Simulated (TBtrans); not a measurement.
# Eigenchannels: Pt chain with one S atom in line

The transmission of a Pt chain with one S atom in line is taken apart here into eigenchannels, independent ways through the junction (PBE in SIESTA and TBtrans, DZP basis). They are numbered by size at each energy, so that one number can stand for different waves at different energies. The atoms stand where they were built, without relaxation. Spin–orbit coupling is left out. Both spins are treated alike.

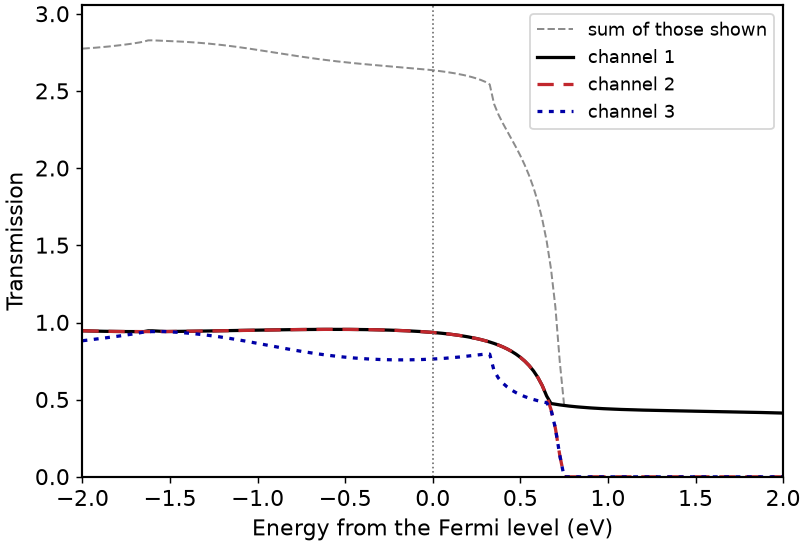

At the Fermi level channel 1, channel 2 and channel 3 pass 0.94, 0.94 and 0.76 of an electron wave for each spin. In this window channel 2 passes more than a tenth only up to 0.72 eV. The leads are straight, evenly spaced chains, which a free chain of such atoms needn't be.

Unless a measurement is named, the values are calculated.

Cost of the run (TBtrans, transmission, PBE, Pt12S, 13 atoms, k-mesh 1×1×2, basis DZP, transverse mesh 1×1): 6.1 s of wall time on 1 thread of Intel Xeon Platinum 8375C at 2.90GHz (Ice Lake), shared host. The earlier runs whose files it reads are not counted.
